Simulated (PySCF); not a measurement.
# TeNCl₃: structure of the singlet

Where does singlet TeNCl₃ go from a see-saw (ligand arrangement 2) start, is the end point a minimum, and what are its modes, charges and moments?

The runs use PySCF 2.14.0; PBE0, basis Te def2-SVP with ECP28, N def2-SVP, Cl def2-SVP, scalar-relativistic core potentials, no spin–orbit coupling, density fitting.

## (1) The system as given

5 atoms, charge 0, spin multiplicity 1.

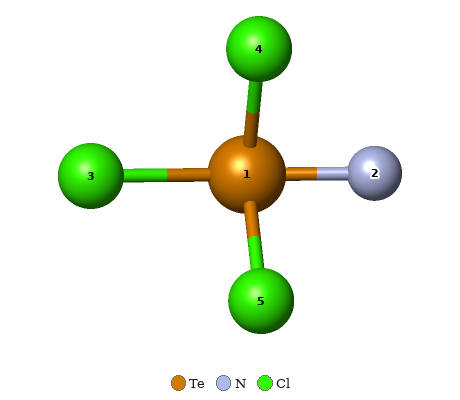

Start geometry, drawn with tellurium orange, nitrogen light blue, chlorine green; atoms are numbered from 1 in the order of the file.

Coordinates in bohr (charge 0 multiplicity 1):
```
Te    0.0000   -0.4226   -0.8403
N     0.0000   -3.9617   -0.5306
Cl    0.0000    4.0015   -0.4533
Cl    3.4994   -0.4226    1.8937
Cl   -3.4994   -0.4226    1.8937
```

## (2) Relaxing the singlet from the see-saw (ligand arrangement 2) start

The steps below are one call of a driver around PySCF. For each, scf.py gives the equivalent set-up of the SCF; relaxations use the driver's own optimiser. Before each start the driver seeks the lowest SCF state from one or more starting densities and follows internal instabilities, so scf.py alone need not reach the same state.

The program finds Cs symmetry in the start, which this walk keeps. The walk stops when the largest gradient is under 0.0003 Eh/bohr and the energy has settled too.

scf.py reads:

```python
from pyscf import gto, scf, dft
mol = gto.M(atom='''
Te     0.000000    -0.223622    -0.444677
N      0.000000    -2.096422    -0.280777
Cl     0.000000     2.117478    -0.239877
Cl     1.851800    -0.223622     1.002123
Cl    -1.851800    -0.223622     1.002123''',
    basis={'Te': 'def2-SVP', 'N': 'def2-SVP', 'Cl': 'def2-SVP'},
    ecp={'Te': 'def2-SVP'},
    charge=0, spin=0)
mf = dft.RKS(mol, xc='PBE0')
mf.grids.atom_grid = (50, 194)
aux = {'Te': 'def2-universal-JKFIT', 'N': 'def2-universal-JKFIT', 'Cl': 'def2-universal-JKFIT'}
mf = mf.density_fit(auxbasis=aux)
mf.kernel()
```

The runs that follow: Vibrations and properties at this point.

Q: Predict the outcome of this session. Wanted: minimum; geometry; wavenumbers; dipole moment; highest occupied, lowest empty level; polar-tensor charge of Te1; zero-point energy; atomisation energy.

As calculated:

| quantity | value |
| --- | --- |
| minimum | singlet, C3v |
| geometry | Te–Cl 2.378 Å (×3), Te–N 1.800 Å; Cl–Te–Cl 93.9° (×3), Cl–Te–N 122.4° (×3) |
| wavenumbers (cm⁻¹) | 113 (e), 153 (a1), 204 (e), 342 (e), 355 (a1), 939 (a1) |
| dipole moment | 1.33 D |
| highest occupied, lowest empty level | -8.39, -5.00 eV |
| polar-tensor charge of Te1 | +1.84 e |
| zero-point energy | 16.5 kJ/mol |
| entropy at 298.15 K | 362.4 J/(mol K) |
| atomisation energy (no zero-point energy) | 708 kJ/mol |

**Reading.** The see-saw (ligand arrangement 2) start (Cs) ends in a minimum of C3v symmetry. In the infrared the band at 342 cm⁻¹ (e, stretch) leads. Only this shape and spin were tried, so other structures or states may lie lower. Spin–orbit coupling is left out.

Of two of the runs behind this (PySCF; inputs of 5 atoms), the shorter took 20 s of wall time and the longer 27 s, on 4 threads (processor not recorded).
